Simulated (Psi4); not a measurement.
**Run report: AlI, single-point calculation**

- system: AlI (iodoaluminum), SMILES [Al][I]
- method: wB97X-D/def2-TZVP, RKS, core potentials def2 (Psi4 1.11)

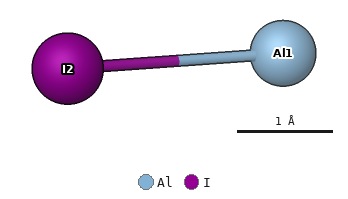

Fig. 1: The structure as given in the input (ball-and-stick view, seen at a tilt; atoms are numbered from 1 in the order of the input). Sticks mark near contacts. Bond lengths as drawn: Al–I 2.54 Å.

## Input (job.dat)
```
memory 1.6 GB

molecule m {
  0 1
  Al     0.000000     0.000000     0.000000
  I      0.000000     0.000000     2.537102
  symmetry c1
}

set {
  basis     def2-TZVP
  reference rks
  scf_type  df
  guess     modhuckel
}

E, wfn = energy("wb97x-d", return_wfn=True)
```

Run on 1 thread of Intel Xeon (Sapphire Rapids), 16 GiB of memory available, shared host.

Command:
```bash
psi4 -n 1 job.dat job.out
```

## The program's output
```
Psi4 1.11 release

   => Loading Basis Set <=

    Name: DEF2-TZVP
    Role: ORBITAL
    Keyword: BASIS

    !!!  WARNING: ECP capability is in beta. Please check occupations closely.  !!!

   => WB97X-D: Empirical Dispersion <=

    Chai and Head-Gordon Dispersion Correction

        s6 =       1.000000

         ---------------------------------------------------------
                                   SCF
                              RKS Reference
                        1 Threads,   1525 MiB Core
         ---------------------------------------------------------

  ==> Geometry <==

    Molecular point group: c1
    Full point group: C_inf_v

    Geometry (in Angstrom), charge = 0, multiplicity = 1:

       Center              X                  Y                   Z               Mass
    ------------   -----------------  -----------------  -----------------  -----------------
         AL           0.000000000000     0.000000000000    -2.092260294271    26.981538530000
         I            0.000000000000     0.000000000000     0.444841705729   126.904471900000

  Running in c1 symmetry.

  Rotational constants: A = ************  B =      0.11770  C =      0.11770 [cm^-1]
  Rotational constants: A = ************  B =   3528.55465  C =   3528.55465 [MHz]
  Nuclear repulsion =   67.787023725396139

  Charge       = 0
  Multiplicity = 1
  Electrons    = 38
  Nalpha       = 19
  Nbeta        = 19

  ==> Algorithm <==

  SCF Algorithm Type is DF.
  DIIS enabled.
  MOM disabled.
  Fractional occupation disabled.
  Guess Type is MODHUCKEL.
  Energy threshold   = 1.00e-06
  Density threshold  = 1.00e-06
  Integral threshold = 1.00e-12

  ==> Primary Basis <==

  Basis Set: DEF2-TZVP
    Blend: DEF2-TZVP
    Number of shells: 29
    Number of basis functions: 87
    Number of Cartesian functions: 101
    Spherical Harmonics?: true
    Max angular momentum: 3

  Core potential: DEF2-TZVP
    Number of shells: 4
    Number of ECP primitives: 29
    Number of ECP core electrons: 28
    Max angular momentum: 3

  ==> DFT Potential <==

   => LibXC <=

    Version 7.1.2

   => Composite Functional: WB97X-D <=

    wB97X-D Hyb-GGA Exchange-Correlation Functional

    Deriv               =              1
    GGA                 =           TRUE
    Meta                =          FALSE

    Exchange Hybrid     =           TRUE
    MP2 Hybrid          =          FALSE

   => Exchange-Correlation Functionals <=

    1.0000   wB97X-D range-separated functional

   => Exact (HF) Exchange <=

    0.7780            HF,LR [omega = 0.2000]
    0.2220               HF

   => LibXC Density Thresholds  <==

    XC_HYB_GGA_XC_WB97X_D:  1.00E-14

   => Molecular Quadrature <=

    Radial Scheme          =       TREUTLER
    Pruning Scheme         =           NONE
    Nuclear Scheme         =       TREUTLER

    Blocking Scheme        =         OCTREE
    BS radius alpha        =              1
    Pruning alpha          =              1
    Radial Points          =             75
    Spherical Points       =            302
    Total Points           =          41911
    Total Blocks           =            402
    Max Points             =            255
    Max Functions          =             86
    Weights Tolerance      =       1.00E-15

   => Loading Basis Set <=

    Name: (DEF2-TZVP AUX)
    Role: JKFIT
    Keyword: DF_BASIS_SCF

  ==> Integral Setup <==

  DFHelper Memory: AOs need 0.060 GiB; user supplied 1.033 GiB.
  SCF_SUBTYPE=INCORE selected. In-core MEM_DF algorithm will be used.
  Using in-core AOs.

  ==> MemDFJK: Density-Fitted J/K Matrices <==

    J tasked:                   Yes
    K tasked:                   Yes
    wK tasked:                  Yes
    Omega:                2.000E-01
    Memory [MiB]:              1057
    Algorithm:                 Core
    Schwarz Cutoff:           1E-12
    Mask sparsity (%):       2.0610
    Fitting Condition:        1E-10

   => Auxiliary Basis Set <=

  Basis Set: (DEF2-TZVP AUX)
    Blend: DEF2-UNIVERSAL-JKFIT
    Number of shells: 84
    Number of basis functions: 346
    Number of Cartesian functions: 464
    Spherical Harmonics?: true
    Max angular momentum: 5

  Cached 100.0% of DFT collocation blocks in 0.085 [GiB].

  Minimum eigenvalue in the overlap matrix is 4.6379859552E-03.
  Reciprocal condition number of the overlap matrix is 1.1574423754E-03.
    Using symmetric orthogonalization.

  ==> Pre-Iterations <==

   -------------------------------------------------------
    Irrep   Nso     Nmo     Nalpha   Nbeta   Ndocc  Nsocc
   -------------------------------------------------------
     A         87      87      19      19      19       0
   -------------------------------------------------------
    Total      87      87      19      19      19       0
   -------------------------------------------------------

  ==> Iterations <==

                           Total Energy        Delta E     RMS |[F,P]|

   @DF-RKS iter   1:  -539.38714789230244   -5.39387e+02   1.26638e-02 ADIIS/DIIS
   @DF-RKS iter   2:  -539.72168746753323   -3.34540e-01   9.54572e-03 ADIIS/DIIS
   @DF-RKS iter   3:  -540.18603847342922   -4.64351e-01   4.09370e-03 ADIIS/DIIS
   @DF-RKS iter   4:  -540.23871962550777   -5.26812e-02   8.19193e-04 ADIIS/DIIS
   @DF-RKS iter   5:  -540.24227958652762   -3.55996e-03   2.19769e-04 ADIIS/DIIS
   @DF-RKS iter   6:  -540.24281334112982   -5.33755e-04   9.79747e-05 DIIS
   @DF-RKS iter   7:  -540.24289574335523   -8.24022e-05   3.19625e-05 DIIS
   @DF-RKS iter   8:  -540.24291092958401   -1.51862e-05   8.33567e-06 DIIS
   @DF-RKS iter   9:  -540.24291223064336   -1.30106e-06   2.52155e-06 DIIS
   @DF-RKS iter  10:  -540.24291232826533   -9.76220e-08   5.76583e-07 DIIS
  Energy and wave function converged.

  ==> Post-Iterations <==

   Electrons on quadrature grid:
      Ntotal   =   37.9999970404 ; deviation = -2.960e-06

    Orbital Energies [Eh]
    ---------------------

    Doubly Occupied:

       1A    -56.215448     2A     -6.944329     3A     -4.958140
       4A     -4.956060     5A     -4.956060     6A     -4.282841
       7A     -2.822139     8A     -2.822139     9A     -2.818084
      10A     -1.994504    11A     -1.993484    12A     -1.993484
      13A     -1.991597    14A     -1.991587    15A     -0.774382
      16A     -0.451598    17A     -0.349474    18A     -0.349474
      19A     -0.309251

    Virtual:

      20A     -0.010774    21A     -0.010774    22A      0.060725
      23A      0.148005    24A      0.199711    25A      0.199714
      26A      0.200180    27A      0.200180    28A      0.203231
      29A      0.230888    30A      0.250684    31A      0.250684
      32A      0.285622    33A      0.285622    34A      0.322268
      35A      0.322271    36A      0.384906    37A      0.449395
      38A      0.449395    39A      0.451921    40A      0.718131
      41A      0.743869    42A      0.743869    43A      0.774013
      44A      0.774016    45A      0.774463    46A      0.794158
      47A      0.794167    48A      0.801307    49A      0.801307
      50A      0.900787    51A      0.900787    52A      0.926253
      53A      0.970478    54A      0.970478    55A      1.032484
      56A      1.032487    57A      1.149443    58A      1.166484
      59A      1.166484    60A      1.290637    61A      1.290637
      62A      1.448868    63A      1.468735    64A      1.468747
      65A      1.545907    66A      1.545907    67A      1.606712
      68A      1.930622    69A      1.930622    70A      2.223101
      71A      3.144270    72A      3.144270    73A      3.158327
      74A      3.158415    75A      3.240487    76A      3.240487
      77A      3.286431    78A      4.354995    79A      6.677014
      80A      9.220104    81A      9.220104    82A      9.444248
      83A     34.765436    84A     34.765436    85A     34.867664
      86A     42.855312    87A    119.705164

    Final Occupation by Irrep:
              A
    DOCC [    19 ]
    NA   [    19 ]
    NB   [    19 ]

  @DF-RKS Final Energy:  -540.24291232826533

   => Energetics <=

    Nuclear Repulsion Energy =             67.7870237253961392
    One-Electron Energy =                -990.6021809257297264
    Two-Electron Energy =                 411.5363244302247381
    DFT Exchange-Correlation Energy =     -28.9639232317719326
    Empirical Dispersion Energy =          -0.0001563263844612
    VV10 Nonlocal Energy =                  0.0000000000000000
    Total Energy =                       -540.2429123282653336

Computation Completed

Properties will be evaluated at   0.000000,   0.000000,   0.000000 [a0]

Properties computed using the SCF density matrix

 Multipole Moments:

 ------------------------------------------------------------------------------------
     Multipole            Electronic (a.u.)      Nuclear  (a.u.)        Total (a.u.)
 ------------------------------------------------------------------------------------

 L = 1.  Multiply by 2.5417464519 to convert [e a0] to [Debye]
 Dipole X            :          0.0000000            0.0000000            0.0000000
 Dipole Y            :          0.0000001            0.0000000            0.0000001
 Dipole Z            :         29.7244114          -30.3836614           -0.6592500
 Magnitude           :                                                    0.6592500

 ------------------------------------------------------------------------------------

	total time  =          2 seconds =       0.03 minutes

    Psi4 run time: 0:00:02.39
```

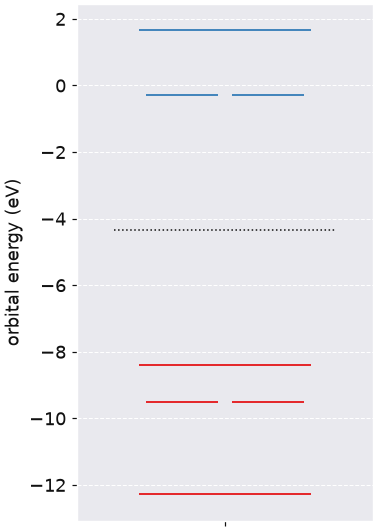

Fig. 2: Orbital energies near the frontier; the dotted line parts filled from empty levels, and levels within 0.02 eV of each other stand side by side. Highest filled −8.42 eV, lowest empty −0.29 eV, 8.13 eV apart.

## Summary

```json
{"quantity": "outcome", "value": "converged"}
{"quantity": "total energy", "value": "−540.242912 hartree"}
{"quantity": "dispersion energy", "value": "−0.000156 hartree"}
{"quantity": "basis functions", "value": "87"}
{"quantity": "HOMO", "value": "−8.42 eV"}
{"quantity": "LUMO", "value": "−0.29 eV"}
{"quantity": "dipole moment", "value": "1.68 D"}
{"quantity": "wall time", "value": "3.6 s"}
{"quantity": "peak memory", "value": "0.35 GiB"}
```
